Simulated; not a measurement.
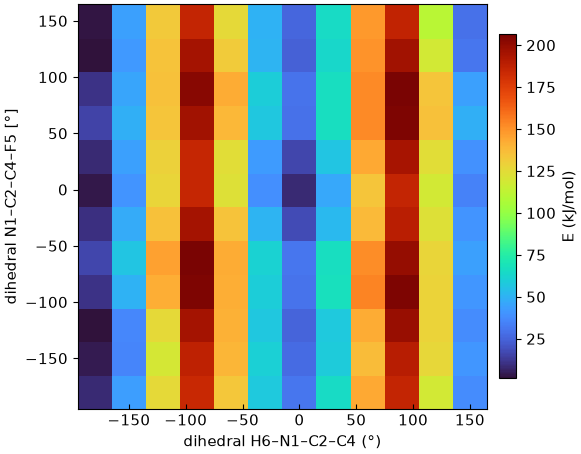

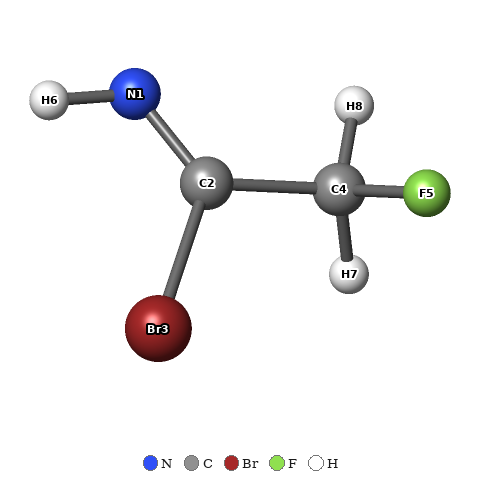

Energy landscape of C₂H₃BrFN, SMILES N=C(Br)CF. 
- First axis: dihedral H6–N1–C2–C4. Second axis: dihedral N1–C2–C4–F5.
- Nothing is relaxed (all other coordinates rigid).
- The scan uses a 12 × 12 grid.
- Points are written as (first, second).
- Energies: kJ/mol, counted from the relaxed molecule at the same level.
- The dihedral twists a double bond; near 90° a spin-restricted reference is unreliable.
- Theory: RHF/def2-TZVP.

In the figure: one coloured cell a grid point. The second picture is the structure at the lowest point.

Summarise what can be read from the map.

The lowest grid point is at (−180°, 120°), 1.3 kJ/mol from the relaxed molecule at the same level. Higher local minima lie near (−180°, −120°) (0.6 kJ/mol above the lowest at that grid point); (−180°, 0°) (2.0 kJ/mol above the lowest at that grid point); (0°, 0°) (7 kJ/mol above the lowest at that grid point). The highest grid point, (90°, 90°), lies 205 kJ/mol above the lowest. Round the minimum the two coordinates are weakly coupled (coupling 0.12 in units of the two stiffnesses).

Grid values (kJ/mol):

```csv
"dihedral N1–C2–C4–F5 ↓, dihedral H6–N1–C2–C4 →",−180,−150,−120,−90,−60,−30,0,30,60,90,120,150
150,3,44,132,186,126,50,26,65,148,187,111,29
120,1,42,135,196,132,51,24,63,150,197,119,31
90,10,46,136,203,143,60,30,67,153,206,134,44
60,15,49,134,196,138,57,29,67,152,205,136,49
30,8,44,129,185,124,43,16,56,144,194,125,39
0,3,40,128,185,123,39,8,46,134,186,119,34
−30,10,48,136,196,135,51,18,53,138,189,123,40
−60,16,56,146,206,143,61,31,67,152,200,128,44
−90,10,50,142,205,142,59,30,67,154,205,128,41
−120,2,36,126,196,141,57,25,58,143,199,129,38
−150,4,35,120,187,140,60,27,58,137,190,127,41
−180,8,43,126,184,133,58,31,65,143,186,119,38
```

The input of one point:

```yaml
crystal:
  periodic: [false, false, false]
  atoms:
    - { symbol: "N", position_ang: [-1.21326, -0.182725, 0.942736] }
    - { symbol: C, position_ang: [-0.107577, 0.097863, 0.483104] }
    - { symbol: Br, position_ang: [1.334617, 0.80884, 1.539214] }
    - { symbol: C, position_ang: [0.241288, -0.152309, -0.961774] }
    - { symbol: F, position_ang: [0.569769, 0.999155, -1.589703] }
    - { symbol: H, position_ang: [-1.327396, 0.029189, 1.914611] }
    - { symbol: H, position_ang: [1.085377, -0.827771, -1.016566] }
    - { symbol: H, position_ang: [-0.621554, -0.587976, -1.442048] }
basis:
  gaussian: { orbitals: def2-TZVP }
hamiltonian:
  xc: hf
output:
  forces: true
```

Each point was launched as `dft run input.yaml --threads 1 --pin off --max-ram 2560MiB --backend cpu --events-out ev --progress --plain --runs-dir out`. Time for the 144 points that were run: 38 min on 1 thread of Arm Neoverse N1, with other jobs on the host.
